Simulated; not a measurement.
# States layer by layer in two layers of 1T-ZrSSe

The density of states of two layers of 1T-ZrSSe, projected onto the atoms of each layer (r²SCAN-D4, 18 × 18 k-points in the plane). Symbols along the top name the layers, the dashed line is the valence edge. The brightest or darkest 1 % of values share one colour.

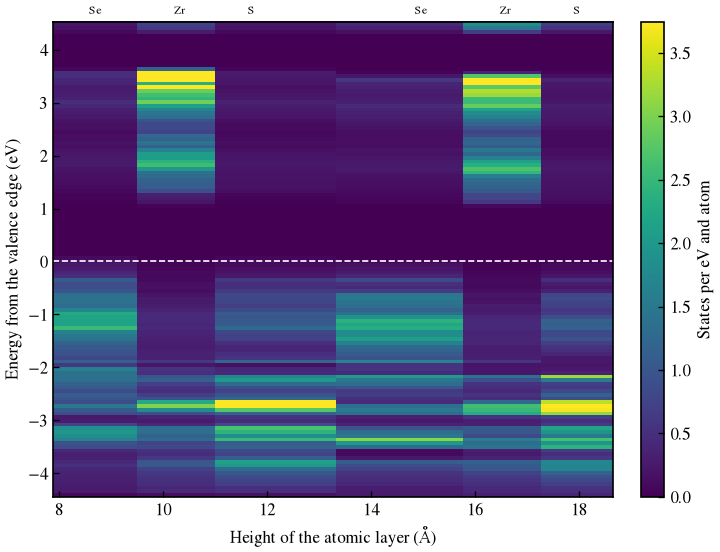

On this mesh of k-points the gap is 0.94 eV, and no layer has states in it. In the top 1 eV of the valence band the Se layer at 8.7 Å has the most states per atom (0.98 per eV), in the lowest 1 eV of the conduction band the Zr layer at 16.6 Å (1.21). Whether such a sheet can be made isn't tested here.

Values given without a source come from calculations.

Measured cost: 3 min on 4 threads of Arm Neoverse N1, shared host (SCF and DOS, r2SCAN-D4, ZrSeS, 6 atoms, k-mesh 18×18×1, cutoff 500 eV).
